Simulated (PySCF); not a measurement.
## Core-level calculation, with input and output: C$_{4}$H$_{6}$AlF

- system: C$_{4}$H$_{6}$AlF, SMILES C=C[C](=C)[AlH][F]
- method: delta-SCF UKS B3LYP, pcX-2 on the ionised atom, pcseg-1 elsewhere, spin-free X2C (PySCF 2.14.0)

Figures and captions count atoms from 1; the log counts them from 0 in places.

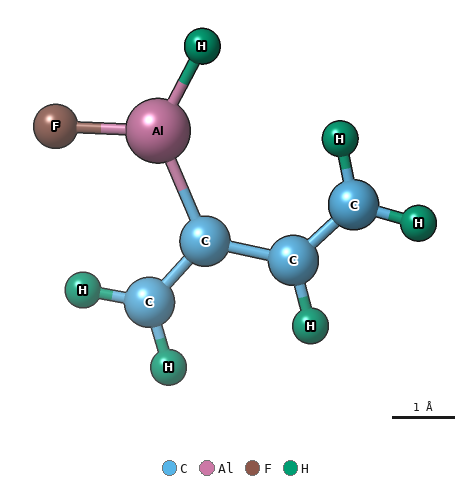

*The structure (ball-and-stick view, seen on its broad side). Sticks mark near contacts.*

**Key numbers**

```csv
quantity,value
outcome,converged
hardware,"1 CPU thread, shared host"
wall time,49 s
peak memory,0.66 GiB
```

**Input file**
```
{"job": {"kind": "xps", "xc": "B3LYP"}, "charge": 0, "multiplicity": 1}
C      2.013256    -0.404628    -0.191235
C      0.780460    -0.739215    -0.598057
C     -0.459725    -0.106197    -0.144328
C     -1.652751    -0.524384    -0.622075
Al    -0.553293     1.330788     1.167641
F     -2.094536     1.910365     1.446418
H      2.181864     0.394830     0.538121
H      2.899481    -0.919324    -0.569991
H      0.672529    -1.550054    -1.332719
H     -1.728344    -1.339668    -1.355417
H     -2.597564    -0.073285    -0.301587
H      0.608707     2.004646     1.998647
```

The first line tells a small driver script what to run in PySCF; the rest is the geometry in Å.

Run as:
```bash
OMP_NUM_THREADS=1 python <driver script> task.json out
```

**The program's output**
```
ground state, core basis on atom 0 (C), 149 functions
  cycle   1  E = -498.77989991  |g| = 6.59e-01
  cycle   2  E = -498.64037913  |g| = 1.13e+00
  cycle   3  E = -498.86762846  |g| = 1.14e-01
  cycle   4  E = -498.87047619  |g| = 3.35e-02
  cycle   5  E = -498.87073923  |g| = 1.06e-02
  cycle   6  E = -498.87076602  |g| = 3.79e-03
  cycle   7  E = -498.87077078  |g| = 7.78e-04
  cycle   8  E = -498.87076969  |g| = 3.04e-04
  E(ground) = -498.87082466 Eh
hole in C 1s of atom 0
  cycle   1  E = -487.62161022  |g| = 1.51e+00
  cycle   2  E = -486.75431054  |g| = 1.91e+00
[... 93 cycles left out ...]
  cycle   6  E = -498.92089044  |g| = 1.35e-04
  E(ground) = -498.92083415 Eh
hole in F 1s of atom 5
  cycle   1  E = -472.62066675  |g| = 2.60e+00
  cycle   2  E = -472.73780595  |g| = 2.05e+00
  cycle   3  E = -473.51034611  |g| = 2.14e-01
  cycle   4  E = -473.51544269  |g| = 9.97e-02
  cycle   5  E = -473.52092405  |g| = 2.20e-02
  cycle   6  E = -473.52112626  |g| = 1.02e-02
  cycle   7  E = -473.52118210  |g| = 1.61e-03
  cycle   8  E = -473.52118286  |g| = 8.74e-04
  cycle   9  E = -473.52118332  |g| = 3.96e-04
  E(ion) = -473.52107842 Eh   <S^2> = 0.7544   hole on atom = 1.000   binding energy = 691.163 eV
```

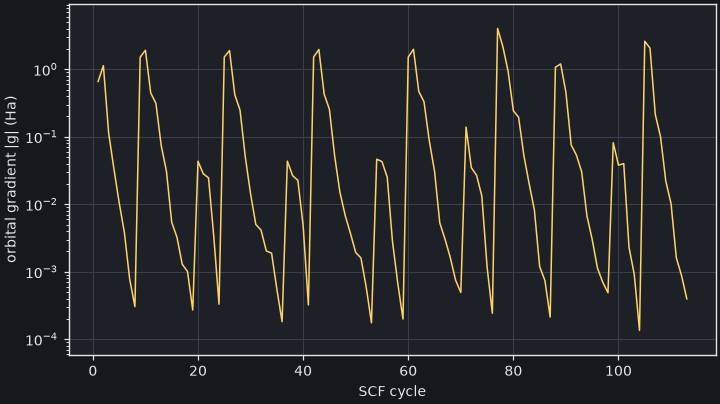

*Convergence of the self-consistent field: orbital gradient |g| against the SCF cycle.*

All cycles printed in the log are drawn one after another.

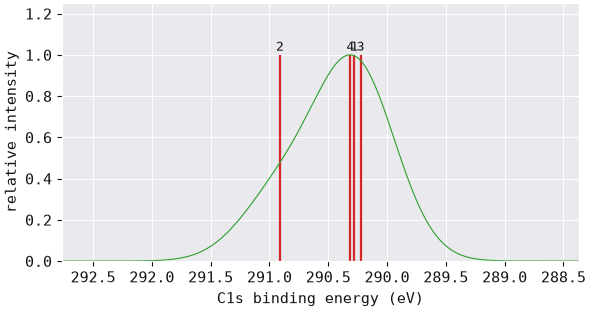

*C1s binding energies by ΔSCF of the atoms computed, labelled by atom number, with a Gaussian envelope of 0.8 eV full width.*

They run from 290.22 eV (atom 3) to 290.91 eV (atom 2).

Hardware used: one thread of Arm Neoverse V1. The machine was shared with other jobs.
